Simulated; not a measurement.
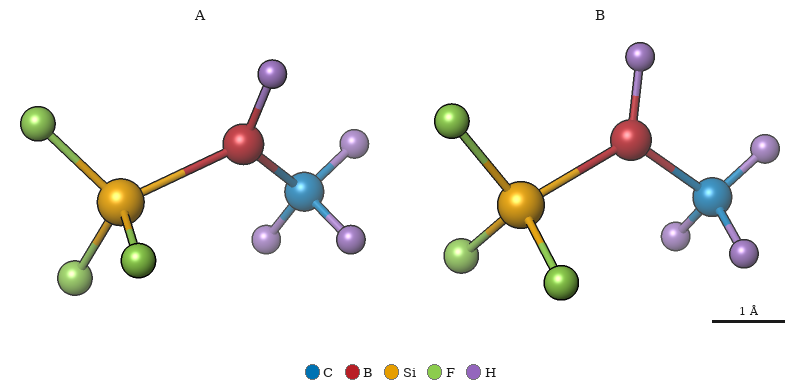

Two geometries of CH4BF3Si (coarse preliminary run), drawn at one scale. One is the start of a relaxation, the other its converged end. Style: ball-and-stick. Shown at a tilt.

The calculation used RKS PBE-D4/def2-SVP. (force threshold 0.03 eV/Å; at most 200 steps)

Which of the two is the end point?

Answer. Structure A is the relaxed one. The start comes from a force field. The energy falls by 11.1 kcal/mol in 18 accepted moves (20 points after the start). Largest force component: 3 eV/Å at the start, 0.016 eV/Å at the end. The line search rejected the trial steps at points 2, 7 of the run, counted from 0. An H atom moves most after the best rigid fit: 0.83 Å. By element the largest moves are H 0.83 Å, F 0.50 Å, B 0.25 Å, C 0.19 Å, Si 0.04 Å. Near-neighbour distances that change, for instance: F–Si 1.700 → 1.627 Å, B–C 1.610 → 1.550 Å, C–H 1.175 → 1.126 Å, C–H 1.060 → 1.108 Å. Among the angles between lasting bonds that change: B–C–H 106.5° → 116.6°, H–C–H 112.0° → 105.2°, B–C–H 106.7° → 100.4°. Among other motions, groups turn about B–Si by about 40°, B–C by about 30°.

Cost: a run of the calculation behind this (10 atoms in its input) took 25 s of wall time on 4 threads (processor not recorded). The program was a development build.
